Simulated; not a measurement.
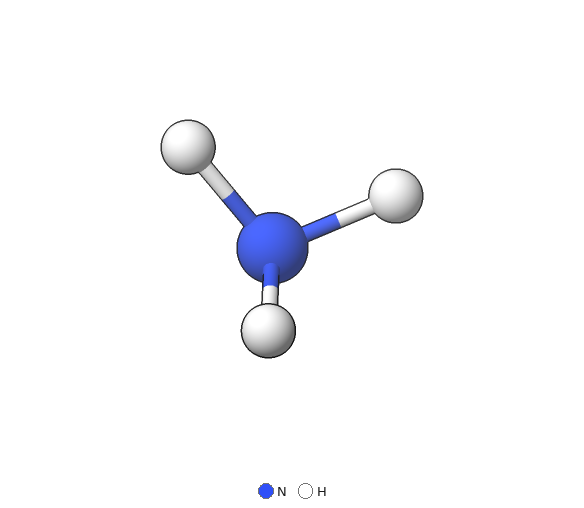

A ball-and-stick model of a molecule. Every bond is drawn as one stick, whatever its order.

Computed geometry: PBE0-D4/def2-TZVP optimisation. No frequency run is at hand to confirm it as a minimum.

Q: What is the molecular formula?

A: NH₃, 4 atoms: 1 nitrogen and 3 hydrogen.

Q: Count the bonded pairs by element.

A: 3 N–H. Sticks follow a distance rule.

Q: How many sets of symmetry-equivalent atoms are there?

A: 2: 1 N, 3 H.

Q: Which point group does it belong to?

A: C3v.

The PBE0-D4/def2-TZVP relaxation behind this (4 atoms in its input) took 0.55 s of wall time on 4 threads of Arm Neoverse V2. The host was shared, and the program was a development build.
